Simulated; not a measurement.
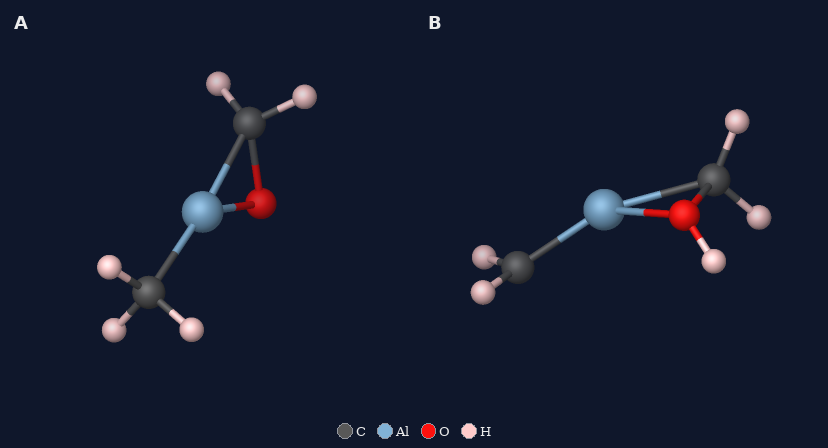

2 stationary structures of one formula. Geometries: PBE0-D4/def2-TZVP. Electronic energies: PBE0-D4/def2-TZVPP, without zero-point energy. No frequency run is at hand to confirm each as a minimum. Each is one conformer, not always the lowest.

### Which is lowest in energy, and by how much?

A is lowest; B lies 2.141 eV above it.

Give E(B) − E(A) in eV at these levels too: r2SCAN-D4/def2-TZVPP; PBE0-D4/def2-TZVPP; PBE-D4/def2-TZVPP; B3LYP-D4/def2-TZVPP; PBE0-D4/def2-TZVP; RHF-CCSD(T) (frozen core)/def2-TZVPP; ωB97M-V/def2-TZVPP.

```tsv
level	E(B) − E(A) (eV)
r2SCAN-D4/def2-TZVPP	+2.149
PBE0-D4/def2-TZVPP	+2.141
PBE-D4/def2-TZVPP	+2.084
B3LYP-D4/def2-TZVPP	+2.119
PBE0-D4/def2-TZVP	+2.175
RHF-CCSD(T) (frozen core)/def2-TZVPP	+2.070
ωB97M-V/def2-TZVPP	+2.143
```

Run times: 14 timed runs behind this (inputs of 9 atoms) took 1.8 to 45 s of wall time each (median 3.1 s), on 2 threads of Intel Xeon Platinum 8488C. The hosts were shared, so the times are rough. The program was a development build.
